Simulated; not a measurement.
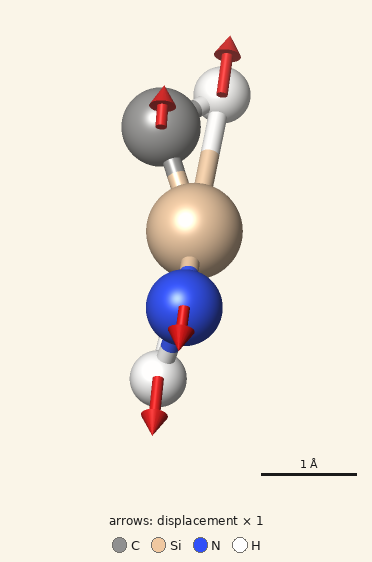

A relaxation of CH$_{2}$NSi (charge −1). The starting structure is drawn; red arrows show the displacements, at their true length. The two geometries are superimposed by the best rigid fit.

Style: ball-and-stick. Shown from a free direction.

Computed with an electronic-structure code, RKS PBE-D4/def2-SVPD. (force threshold 0.03 eV/Å; at most 250 steps)

> Which element moves most?

Hydrogen: up to 0.72 Å, against 0.51 Å for nitrogen.

> What did the optimiser do to the structure, and how much energy did it gain?

Over 11 accepted moves (12 points after the start) the energy falls by 2067.1 kJ/mol. Largest force component: 46 eV/Å at the start, 0.013 eV/Å at the end. The line search rejected the trial step at point 6 of the run, counted from 0. The largest move after the best rigid fit is that of an H atom, 0.72 Å. Largest moves by element: H 0.72 Å, N 0.51 Å, C 0.49 Å, Si 0.01 Å. Some distances before and after: H–Si 1.762 → 2.477 Å, H–Si 1.630 → 2.286 Å, N–Si 1.187 → 1.670 Å, C–Si 1.224 → 1.696 Å. Among the angles between lasting bonds that change: Si–N–H 97.7° → 113.6°, Si–C–H 109.8° → 122.7°, C–Si–N 146.0° → 154.8°.

The run behind this (5 atoms in its input) took 15 s of wall time on 2 threads of Arm Neoverse V1. The command was `dft run in.yaml --threads 2 --pin off --events-out ev --progress --plain --max-ram 4352MiB`. The host was shared with other jobs. The program was a development build.
